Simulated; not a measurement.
# Which axis? Three views of InAs

InAs in the hexagonal space group P6₃mc, a = 4.310 Å and c = 7.084 Å. The picture shows the structure after relaxing cell and atoms with r²SCAN.

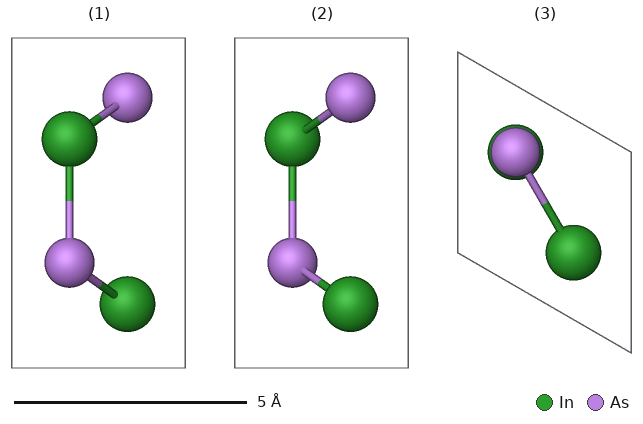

## Read from the plot

1. Which panel looks down c?

## Answers

1. Panel (3). Down c the outline of a hexagonal cell is a rhombus with angles of 60° and 120°, 4.31 Å on a side. The other two show rectangles of 3.73 by 7.08 Å, since a and b make an angle of 120° and so one of them is seen foreshortened.

Atoms that lie behind one another merge in such a view: the 4 balls drawn show at 4 places down a, 4 places down b and 2 places down c.

Cost of the run (cell relaxation, r2SCAN, InAs, 4 atoms, k-mesh 9×9×6, cutoff 500 eV): 25 s of wall time on 4 threads of Intel Xeon Platinum 8375C at 2.90GHz (Ice Lake), shared host.
